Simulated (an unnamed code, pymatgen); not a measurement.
**Indexing a powder pattern**

The list is the powder pattern of one crystalline phase, taken with Cu Kα1 X-rays, λ = 1.54056 Å. It contains As, Zn and Fe. Its calculated density is 7.51 g/cm³.

The pattern is calculated, not measured: kinematic powder X-ray diffraction, neutral independent atoms without anomalous dispersion, Lorentz-polarisation factor of an unpolarised beam without monochromator (pymatgen; isotropic B of 0.29 Å² (As), 0.26 Å² (Zn) and 0.26 Å² (Fe)). Listed are lines of intensity 0.1 or more between 5° and 70°.

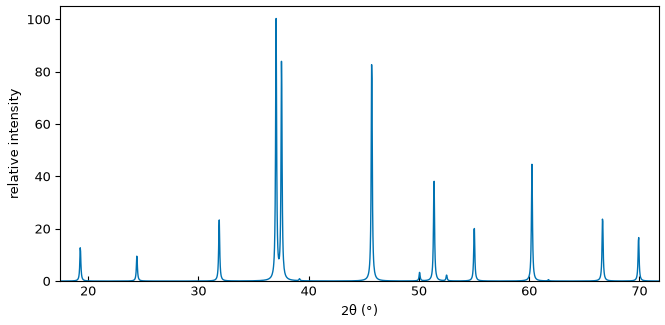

```tsv
2θ (°)	I
19.300	13.1
24.429	9.8
31.888	11.9
31.896	11.9
37.053	100.0
37.545	42.4
37.551	42.4
39.176	0.8
45.726	86.4
50.067	3.3
51.370	20.1
51.376	20.1
52.509	1.2
52.520	1.2
55.021	21.4
60.249	22.5
60.258	22.5
61.752	0.5
66.652	12.8
66.670	12.8
69.923	8.7
69.927	8.7
```

Q: What are the crystal system, the lattice parameters and the possible space groups?

The lines index on orthorhombic axes, where 1/d² = h²/a² + k²/b² + l²/c². Least squares over the listed lines gives 1/a² = 0.031810, 1/b² = 0.031795 and 1/c² = 0.011840 Å⁻².

```
2θ (°)  1/d² obs  hkl  1/d² calc
19.300   0.04736  002    0.04736
24.429   0.07544  111    0.07545
31.888   0.12718  020    0.12718
31.896   0.12724  200    0.12724
37.053   0.17016  113    0.17016
37.545   0.17454  022    0.17454
37.551   0.17460  202    0.17460
39.176   0.18943  004    0.18944
45.726   0.25442  220    0.25442
50.067   0.30178  222    0.30178
51.370   0.31661  024    0.31662
51.376   0.31668  204    0.31668
52.509   0.32980  131    0.32981
52.520   0.32993  311    0.32993
55.021   0.35960  115    0.35960
60.249   0.42453  133    0.42452
60.258   0.42464  313    0.42465
61.752   0.44386  224    0.44386
66.652   0.50873  040    0.50872
66.670   0.50897  400    0.50896
69.923   0.55342  026    0.55341
69.927   0.55347  206    0.55347
```

Cell: a = 5.6068 Å, b = 5.6082 Å, c = 9.1903 Å; volume 289.0 Å³. The axes may be named in another order, which changes the symbols below.

All indices obey h, k, l all odd or all even, so the lattice is face-centred (F). The space group sets no further condition on zones or rows. Absences alone leave F222, F2mm, Fm2m, Fmm2 and Fmmm; intensities must choose among them.

The cell's mass is ρV/1.6605 = 1308 u, which 4 × ZnFe2As2 (326.94 u each) matches.

The pattern was computed from this structure, ZnFe2As2, Fmmm (no. 69):

```csv
site,atom,x,y,z
8i,As,1/2,0,0.1303
4a,Zn,0,0,0
8f,Fe,3/4,3/4,1/4
```

The structure is made up (other elements in a known structure type) and was relaxed with DFT (PBEsol) in that symmetry; it need not be stable.

What the underlying runs cost (ZnFe2As2), all on 4 threads of Arm Neoverse V2, shared host:

| program | run | level | atoms | k-mesh | cutoff | wall time |
| --- | --- | --- | --- | --- | --- | --- |
| pymatgen | X-ray powder pattern | – | – | – | – | 1.2 s |
| unnamed code | cell relaxation | PBEsol, spin-polarised | 5 | 8×8×8 | 420 eV | 2.7 min |

[Logs are printed without paths, hosts, clocks, repeated set-up lines and the standing remarks that a program may print on its own settings, such as how far it seeks lower states.]

[A formula made up here can match a known compound.]
